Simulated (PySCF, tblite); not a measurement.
# CH₇Ge₂N₃S: geometry, infrared bands and NMR shifts

Aim: predict the infrared bands and NMR shifts of CH₇Ge₂N₃S (`N#[C][Ge@H]([SH])[NH][GeH2][NH2]`).

Programs: tblite 0.8.0 and PySCF 2.14.0, with density-fitted response routines of our own. Each step states its level of theory. These are calculated values for one molecule in the gas phase, unless marked as measured. Atoms are numbered from 0 throughout.

## 1. The starting structure

14 atoms, charge 0, multiplicity 1; geometry from: force field or distance geometry start.

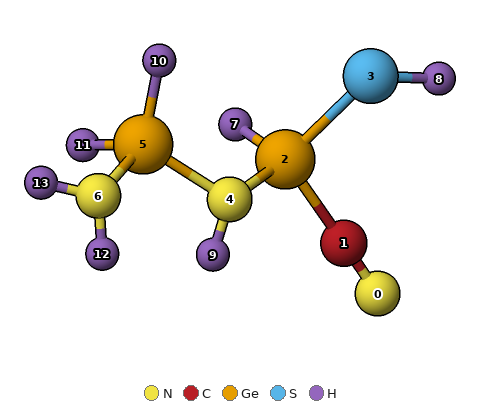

As it starts; nitrogen yellow, carbon red, germanium amber, sulfur blue, hydrogen purple, atoms numbered; sticks join atoms by distance.

## 2. Geometry optimisation with GFN2-xTB

The job: settings as JSON, then the geometry in Å.

```
{"job": {"kind": "relax", "xc": "GFN2-xTB", "basis": "xTB"}, "charge": 0, "multiplicity": 1}
N     -3.307200     1.846000    -1.512500
C     -2.651500     1.082800    -0.974000
Ge    -1.509400    -0.194900    -0.074800
S     -2.383300    -0.442800     1.945900
N      0.153100     0.585300     0.007500
Ge     1.535400    -0.624600     0.172900
N      3.094800     0.419400     0.258700
H     -1.528900    -1.537000    -0.860400
H     -3.763100    -0.239800     1.971700
H      0.310600     1.133400    -0.867600
H      1.417600    -1.528400     1.417800
H      1.698600    -1.543600    -1.072900
H      2.983600     1.164200    -0.460800
H      3.949100    -0.120400     0.026400
```

Launch:

```
$ OMP_NUM_THREADS=1 python probes_run.py task.json out
```

One launch serves the whole session: the jobs run in the order shown.

Standard output:

```text
step      E/eV     max force
  0    -586.13965    1.320
  1    -586.24919    1.061
  2    -586.26976    4.211
  3    -586.37059    1.159
  4    -586.40907    0.740
  5    -586.47036    0.567
  6    -586.51095    0.552
  7    -586.53486    0.480
  8    -586.55882    0.355
  9    -586.57260    0.362
 10    -586.58708    0.319
 11    -586.59957    0.231
 12    -586.60965    0.257
 13    -586.61675    0.229
 14    -586.62236    0.169
 15    -586.62636    0.151
 16    -586.62892    0.122
 17    -586.63093    0.105
 18    -586.63308    0.126
 19    -586.63569    0.136
 20    -586.63804    0.142
 21    -586.63990    0.112
 22    -586.64203    0.124
 23    -586.64503    0.212
 24    -586.64933    0.322
 25    -586.65506    0.386
 26    -586.66240    0.483
 27    -586.67114    0.239
 28    -586.48793    3.098
 29    -586.68147    0.223
 30    -586.68739    0.172
 31    -586.67743    1.349
 32    -586.70313    0.259
 33    -586.70946    0.120
 34    -586.70623    0.730
 35    -586.71435    0.073
 36    -586.71553    0.071
 37    -586.71720    0.134
 38    -586.71819    0.105
 39    -586.72122    0.187
 40    -586.72271    0.181
 41    -586.72444    0.088
 42    -586.72507    0.057
 43    -586.72550    0.082
 44    -586.72606    0.107
 45    -586.72691    0.106
 46    -586.72778    0.071
 47    -586.72863    0.066
 48    -586.72947    0.106
 49    -586.73034    0.131
 50    -586.73121    0.120
 51    -586.73194    0.066
 52    -586.73241    0.053
 53    -586.73280    0.075
 54    -586.73337    0.099
 55    -586.73407    0.090
 56    -586.73463    0.060
 57    -586.73499    0.057
 58    -586.73533    0.057
 59    -586.73581    0.069
 60    -586.73655    0.106
 61    -586.73749    0.061
 62    -586.73826    0.068
 63    -586.73859    0.050
 64    -586.73880    0.038
 65    -586.73904    0.040
 66    -586.73947    0.063
 67    -586.74005    0.065
 68    -586.74068    0.071
 69    -586.74121    0.052
 70    -586.74161    0.044
 71    -586.74187    0.045
 72    -586.74209    0.041
 73    -586.74237    0.075
 74    -586.74280    0.061
 75    -586.74338    0.061
 76    -586.74382    0.051
 77    -586.74408    0.046
 78    -586.74431    0.045
 79    -586.74460    0.052
 80    -586.74495    0.061
 81    -586.74526    0.051
 82    -586.74548    0.040
 83    -586.74564    0.046
 84    -586.74583    0.050
 85    -586.74616    0.074
 86    -586.74669    0.086
 87    -586.74742    0.079
 88    -586.74807    0.052
 89    -586.74844    0.039
 90    -586.74869    0.039
 91    -586.74899    0.049
 92    -586.74956    0.053
 93    -586.75027    0.064
 94    -586.75082    0.055
 95    -586.75109    0.036
 96    -586.75120    0.033
 97    -586.75129    0.025
 98    -586.75146    0.030
 99    -586.75169    0.043
100    -586.75193    0.036
101    -586.75210    0.031
102    -586.75222    0.029
103    -586.75237    0.032
104    -586.75270    0.051
105    -586.75320    0.110
106    -586.75356    0.190
107    -586.75405    0.046
108    -586.75424    0.042
109    -586.75434    0.027
110    -586.75444    0.032
111    -586.75465    0.049
112    -586.75503    0.046
113    -586.75535    0.048
114    -586.75558    0.031
115    -586.75571    0.023
116    -586.75576    0.016
117    -586.75581    0.019
118    -586.75588    0.022
119    -586.75598    0.025
120    -586.75607    0.019
121    -586.75616    0.026
122    -586.75623    0.020
123    -586.75629    0.019
124    -586.75633    0.014
125    -586.75637    0.017
126    -586.75641    0.020
127    -586.75649    0.026
128    -586.75660    0.030
129    -586.75671    0.026
130    -586.75679    0.017
131    -586.75685    0.017
132    -586.75689    0.018
133    -586.75695    0.020
134    -586.75702    0.021
135    -586.75710    0.021
136    -586.75719    0.017
137    -586.75725    0.027
138    -586.75730    0.023
139    -586.75734    0.035
140    -586.75738    0.016
141    -586.75741    0.014
142    -586.75744    0.016
143    -586.75745    0.020
144    -586.75747    0.018
145    -586.75748    0.011
146    -586.75750    0.008
```

Relaxation path: (not every step is listed)

| step | energy from step 0 (eV) | largest force (eV/Å) |
| --- | --- | --- |
| 0 | 0.0000 | 1.3196 |
| 1 | -0.1095 | 1.0611 |
| 2 | -0.1301 | 4.2114 |
| 3 | -0.2309 | 1.1588 |
| 4 | -0.2694 | 0.7395 |
| 5 | -0.3307 | 0.5669 |
| 6 | -0.3713 | 0.5516 |
| 7 | -0.3952 | 0.4800 |
| 8 | -0.4192 | 0.3551 |
| 21 | -0.5003 | 0.1116 |
| 34 | -0.5666 | 0.7300 |
| 47 | -0.5890 | 0.0661 |
| 60 | -0.5969 | 0.1063 |
| 73 | -0.6027 | 0.0748 |
| 86 | -0.6070 | 0.0862 |
| 99 | -0.6120 | 0.0431 |
| 112 | -0.6154 | 0.0456 |
| 125 | -0.6167 | 0.0167 |
| 138 | -0.6177 | 0.0233 |
| 141 | -0.6178 | 0.0137 |
| 142 | -0.6178 | 0.0160 |
| 143 | -0.6178 | 0.0195 |
| 144 | -0.6178 | 0.0182 |
| 145 | -0.6178 | 0.0107 |
| 146 | -0.6179 | 0.0085 |

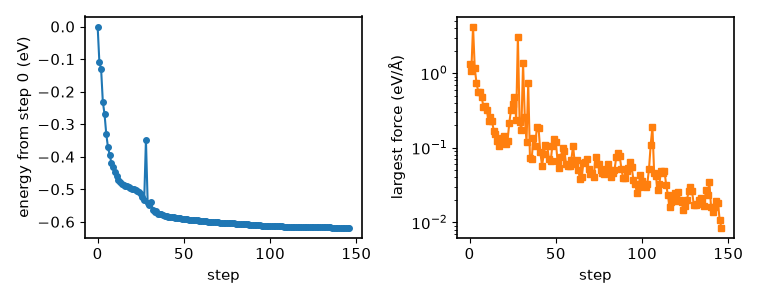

Energy and force, step by step.

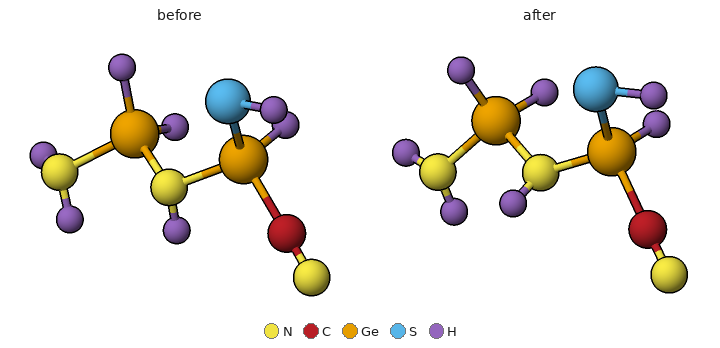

Before and after, at one scale.

Close pairs (by a distance rule), those that changed most:

| bond | before (Å) | after (Å) | change (Å) |
| --- | --- | --- | --- |
| Ge5–N6 | 1.879 | 1.805 | -0.074 |
| S3–H8 | 1.395 | 1.327 | -0.068 |
| Ge5–H11 | 1.557 | 1.511 | -0.045 |
| Ge2–H7 | 1.555 | 1.514 | -0.042 |
| Ge5–H10 | 1.543 | 1.503 | -0.040 |
| Ge2–N4 | 1.838 | 1.803 | -0.035 |
| N4–H9 | 1.045 | 1.012 | -0.033 |
| N6–H12 | 1.042 | 1.012 | -0.030 |

The next job starts from the end point, and lists it.

## 3. Vibrational analysis with GFN2-xTB

The job: settings as JSON, then the geometry in Å.

```
{"job": {"kind": "ir", "xc": "GFN2-xTB", "basis": "xTB"}, "charge": 0, "multiplicity": 1}
N     -3.216583     2.046677    -1.479027
C     -2.593239     1.221446    -0.990120
Ge    -1.564077    -0.180735    -0.137019
S     -2.391171    -0.527845     1.893121
N      0.147333     0.387434    -0.122492
Ge     1.601513    -0.661154     0.239933
N      2.992534     0.427575    -0.130565
H     -1.644942    -1.408765    -1.018270
H     -3.641168    -0.655946     1.467849
H      0.273133     1.344686     0.179422
H      1.727377    -1.038396     1.689083
H      1.403942    -1.891481    -0.614996
H      2.984440     0.866496    -1.041902
H      3.920229     0.069534     0.042817
```

Standard output:

```text
mode    cm-1     km/mol
  1      28.1      0.54
  2      37.2      0.86
  3      64.0      3.67
  4      75.2      6.04
  5     122.5     30.62
  6     128.0     16.54
  7     142.6      8.91
  8     176.8      5.14
  9     227.0     27.08
 10     293.4      3.15
 11     316.7      7.73
 12     366.3     14.86
 13     430.7    195.64
 14     447.2     15.21
 15     472.0     55.06
 16     522.4     29.50
 17     550.4    274.92
 18     601.9     54.27
 19     631.5    351.40
 20     644.1    117.91
 21     669.0     96.89
 22     675.9     56.48
 23     699.0     52.55
 24     728.4    248.01
 25     797.6    108.44
 26     831.1    134.52
 27    1088.7    173.88
 28    1484.7     40.23
 29    1877.4    108.86
 30    1899.8    492.11
 31    1967.0    423.87
 32    2337.5     44.37
 33    2427.6     91.86
 34    3392.4      0.97
 35    3413.8      2.96
 36    3455.2      0.38
```

The strongest bands and the atoms that carry them (share of the mass-weighted mode):

| cm⁻¹ | km/mol | atoms |
| --- | --- | --- |
| 431 | 195.6 | H9 54 %, N4 25 % |
| 550 | 274.9 | N6 24 %, N4 19 %, H12 11 % |
| 632 | 351.4 | H7 73 % |
| 728 | 248.0 | N4 67 % |
| 831 | 134.5 | H10 49 %, H11 43 % |
| 1089 | 173.9 | H9 86 %, N4 11 % |
| 1900 | 492.1 | H11 84 %, H7 11 % |
| 1967 | 423.9 | H10 95 % |

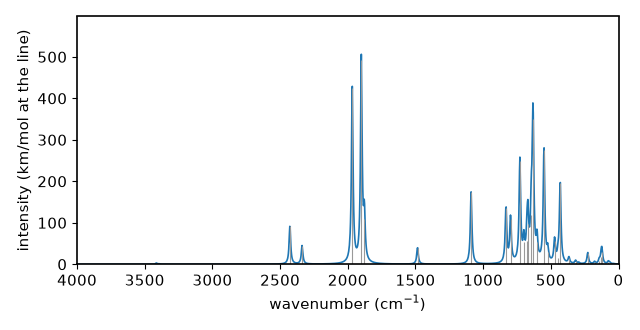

The infrared spectrum from these modes, unscaled. Lines are broadened to a width of 14 cm⁻¹ (Lorentzian).

## 4. Nuclear shieldings: PBE0/pcSseg-1

Same as in step 3 but for these lines:

```diff
@@ -1,2 +1,2 @@
-{"job": {"kind": "ir", "xc": "GFN2-xTB", "basis": "xTB"}, "charge": 0, "multiplicity": 1}
+{"job": {"kind": "nmr", "xc": "PBE0", "basis": "pcSseg-1"}, "charge": 0, "multiplicity": 1}
 N     -3.216583     2.046677    -1.479027
```

Method: GIAO PBE0/pcSseg-1 NMR shielding, non-relativistic, gas phase.

Standard output:

```text
coarse grid: 58992 points
cycle   1  E = -4757.2451092868  dE = -6.125e-01  |g| = 1.389e+00  |ddm| = 3.805e+00
cycle   2  E = -4756.9528717373  dE =  2.922e-01  |g| = 1.785e+00  |ddm| = 1.791e+00
cycle   3  E = -4757.3879074133  dE = -4.350e-01  |g| = 4.719e-01  |ddm| = 1.335e+00
cycle   4  E = -4757.4319039191  dE = -4.400e-02  |g| = 1.489e-01  |ddm| = 3.106e-01
cycle   5  E = -4757.4356744940  dE = -3.771e-03  |g| = 4.891e-02  |ddm| = 1.083e-01
cycle   6  E = -4757.4361713366  dE = -4.968e-04  |g| = 7.806e-03  |ddm| = 4.034e-02
cycle   7  E = -4757.4361818752  dE = -1.054e-05  |g| = 3.496e-03  |ddm| = 1.025e-02
cycle   8  E = -4757.4361845525  dE = -2.677e-06  |g| = 7.758e-04  |ddm| = 3.257e-03
final grid: 119616 points
cycle   9  E = -4757.4361609823  dE =  8.387e-08  |g| = 1.098e-03  |ddm| = 1.760e-03
cycle  10  E = -4757.4361605578  dE =  4.246e-07  |g| = 1.801e-03  |ddm| = 1.993e-03
cycle  11  E = -4757.4361612211  dE = -6.634e-07  |g| = 2.447e-04  |ddm| = 1.258e-03
cycle  12  E = -4757.4361612339  dE = -1.277e-08  |g| = 5.654e-05  |ddm| = 1.788e-04
cycle  13  E = -4757.4361612346  dE = -6.658e-10  |g| = 1.064e-05  |ddm| = 4.125e-05
converged SCF energy = -4757.4361612346

GIAO shielding tensors (ppm)
atom      isotropic    diamagn.    paramagn.     s11        s22        s33       span
  0 N      -85.687     337.875    -423.562   -285.115   -267.581    295.635    580.750
  1 C       63.283     263.663    -200.380    -54.398    -48.307    292.554    346.952
  2 Ge    1372.228    2755.776   -1383.548   1220.533   1390.274   1505.876    285.343
  3 S      708.797    1056.275    -347.479    614.110    649.396    862.884    248.773
  4 N      242.575     332.169     -89.595    214.096    240.714    272.914     58.818
  5 Ge    1352.246    2756.154   -1403.908   1287.801   1322.195   1446.742    158.941
  6 N      260.967     317.218     -56.251    214.556    264.742    303.604     89.048
  7 H       25.907      28.227      -2.320     19.445     20.951     37.324     17.879
  8 H       31.126      27.592       3.534     22.674     27.169     43.535     20.861
  9 H       31.302      35.267      -3.965     20.807     30.771     42.328     21.521
 10 H       26.600      29.042      -2.442     19.014     22.595     38.192     19.178
 11 H       26.420      29.659      -3.239     19.075     22.640     37.545     18.470
 12 H       31.496      31.548      -0.053     22.903     28.459     43.124     20.221
 13 H       31.737      28.504       3.234     23.026     26.407     45.779     22.752
```

Run time: 2 min. Hardware: 1 thread of Intel Xeon at 2.50GHz, shared host; peak memory 1.1 GiB.

The references, computed at this level on geometries of the same kind, shield at (ppm): ¹H TMS 31.72, ¹³C TMS 186.9, ¹⁵N NH3 267.7, ³³S CS2 504, ⁷³Ge GeMe4 1331. Their shielding less the atom's gives the shift. The references are single molecules in the gas phase, so shifts against H2O, NH3, PH3, H3PO4 or CFCl3 are not on the usual liquid scales and can be off by tens of ppm. Atoms listed in one row are averaged.

| atoms | environment | σ (ppm) | δ (ppm) |
| --- | --- | --- | --- |
| C1 | nitrile carbon | 63.3 | 123.6 |
| H7 | hydrogen on a germanium bonded to C, N, S | 25.91 | 5.81 |
| H11 | hydrogen on a germanium bonded to 2 N | 26.42 | 5.30 |
| H10 | hydrogen on a germanium bonded to 2 N | 26.60 | 5.12 |
| H8 | hydrogen on a sulfur bonded to Ge | 31.13 | 0.59 |
| H9 | hydrogen on a nitrogen bonded to 2 Ge | 31.30 | 0.42 |
| H12, H13 | hydrogen on a nitrogen bonded to Ge | 31.62 | 0.10 |
| N0 | nitrile nitrogen | -85.7 | 353.4 |
| N4 | nitrogen bonded to 2 Ge, H | 242.6 | 25.2 |
| N6 | nitrogen bonded to Ge, 2 H | 261.0 | 6.8 |
| Ge5 | germanium bonded to 2 N, 2 H | 1352 | -21 |
| Ge2 | germanium bonded to C, N, S, H | 1372 | -41 |
| S3 | sulfur bonded to Ge, H | 709 | -205 |

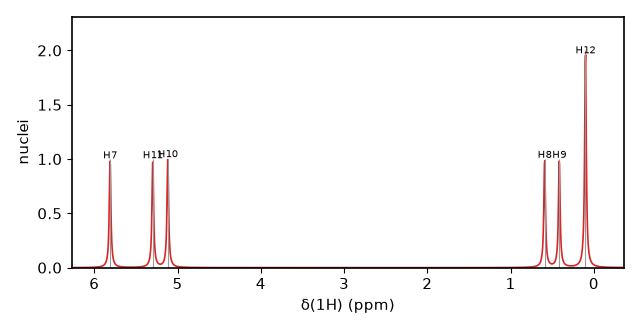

¹H lines at the computed shifts, without couplings. Lines are broadened to a width of 0.02 ppm (Lorentzian).

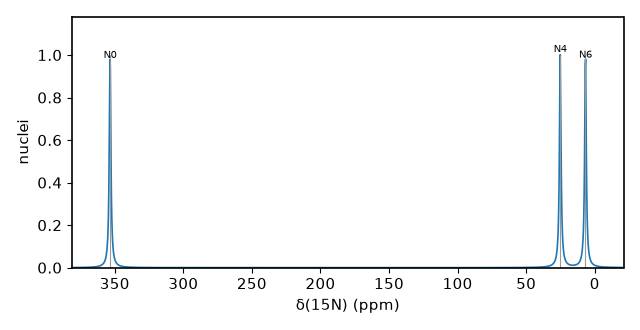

¹⁵N lines at the computed shifts, without couplings. Lines are broadened to a width of 1 ppm (Lorentzian).

The run also stored atomic charges by several schemes (e):

| atoms | Mulliken | IAO | Hirshfeld | ESP fit |
| --- | --- | --- | --- | --- |
| N0 | -0.23 | -0.20 | -0.20 | -0.42 |
| C1 | -0.19 | -0.14 | -0.04 | 0.29 |
| Ge2 | 0.79 | 0.85 | 0.42 | 0.12 |
| S3 | -0.27 | -0.30 | -0.14 | -0.31 |
| N4 | -0.94 | -0.86 | -0.33 | -0.57 |
| Ge5 | 0.78 | 0.90 | 0.42 | 0.69 |
| N6 | -0.66 | -0.81 | -0.32 | -1.02 |

IAO charges:

N0 -0.20; C1 -0.14; Ge2 0.85; S3 -0.30; N4 -0.86; Ge5 0.90; N6 -0.81; H7 -0.08; H8 0.11; H9 0.27; H10 -0.12; H11 -0.13; H12 0.26; H13 0.26

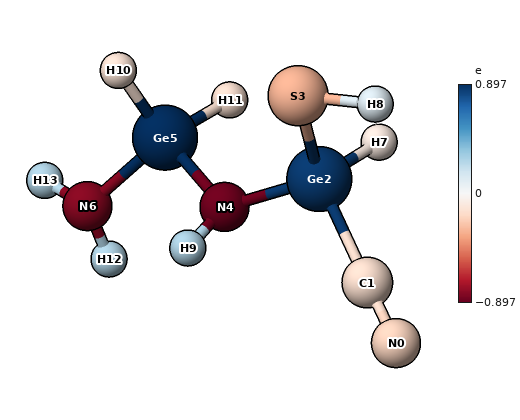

IAO charges, as colours on the atoms.

Mayer bond orders: N0–C1 2.96, C1–Ge2 0.75, Ge2–S3 1.07, Ge2–N4 0.97, N4–Ge5 0.81, Ge5–N6 0.98.

The fields below are evaluated on a grid from the run's orbitals.

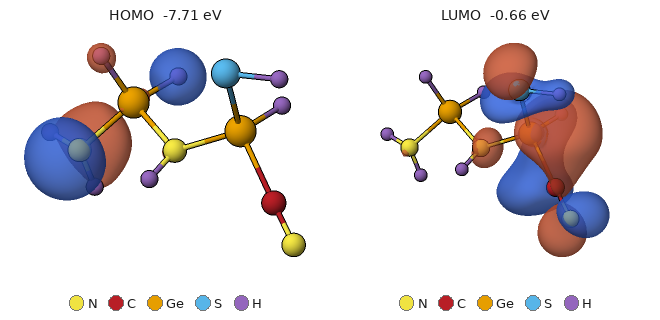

PBE0/pcSseg-1 orbitals near the gap, drawn at the value that encloses 70 % of each; the two colours are the two signs.

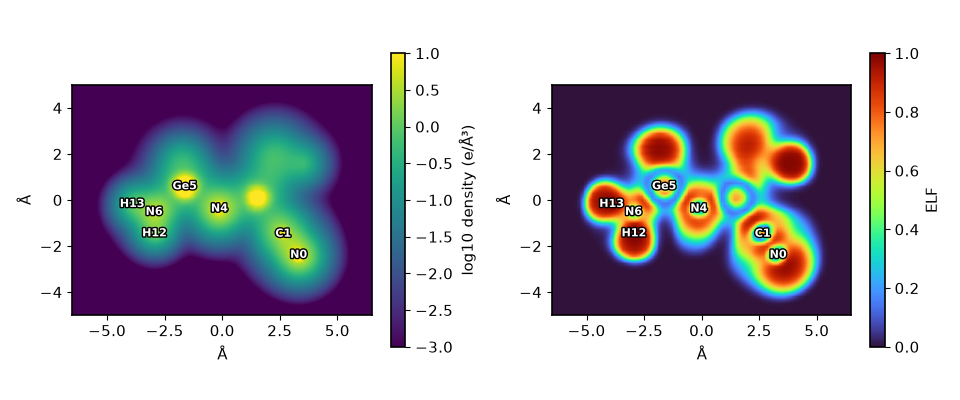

Density (left) and ELF (right) in a plane through or near 7 of the atoms.

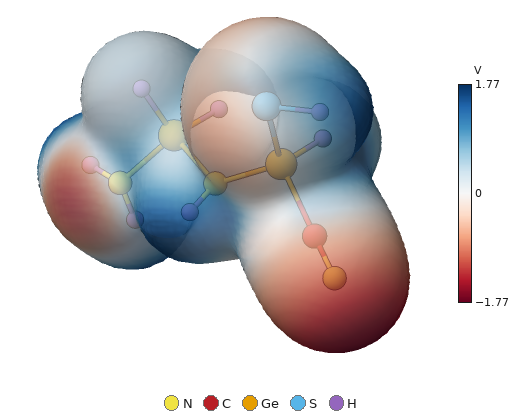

The potential that a unit positive charge feels on the 0.002 e/bohr³ surface, from -1.65 V near N0 to 1.77 V near H13.

## 5. Summary of results

| quantity | value |
| --- | --- |
| strongest single infrared mode (GFN2-xTB) | 1900 cm⁻¹, 492 km/mol |
| zero-point energy (GFN2-xTB) | 48.6 kcal/mol |
| ¹³C shifts against TMS (PBE0/pcSseg-1) | 123.6 ppm |
| ¹H shifts against TMS (PBE0/pcSseg-1, means over atoms taken as alike) | 5.81, 5.30, 5.12, 0.59, 0.42, 0.10 ppm |
| ¹⁵N shifts against NH3 (PBE0/pcSseg-1) | 353.4, 25.2, 6.8 ppm |
| ⁷³Ge shifts against GeMe4 (PBE0/pcSseg-1) | -21, -41 ppm |
| ³³S shifts against CS2 (PBE0/pcSseg-1) | -205 ppm |
| surface potential, least and greatest | -1.65 V and 1.77 V |

What this shows: The optimisation took 146 steps and gained 0.618 eV; among the close pairs (by a distance rule), Ge5–N6 changed most, from 1.879 to 1.805 Å. No mode is imaginary among the 36: a minimum at this level. The strongest single mode, at 1900 cm⁻¹, moves mainly H11. GFN2-xTB is a fitted tight-binding method: band positions and strengths are rough. Its intensities can rank the bands wrongly. At PBE0/pcSseg-1: The widest tensor belongs to N0: span 581 ppm, with a paramagnetic part of -424 ppm. At PBE0/pcSseg-1, counted by nearest atom on the grid, the HOMO lies on N6 59 %; H11 12 %, the LUMO on C1 21 %; N0 18 %. Spin-orbit coupling is left out, which matters for shieldings and couplings at and beside the heavy atoms.
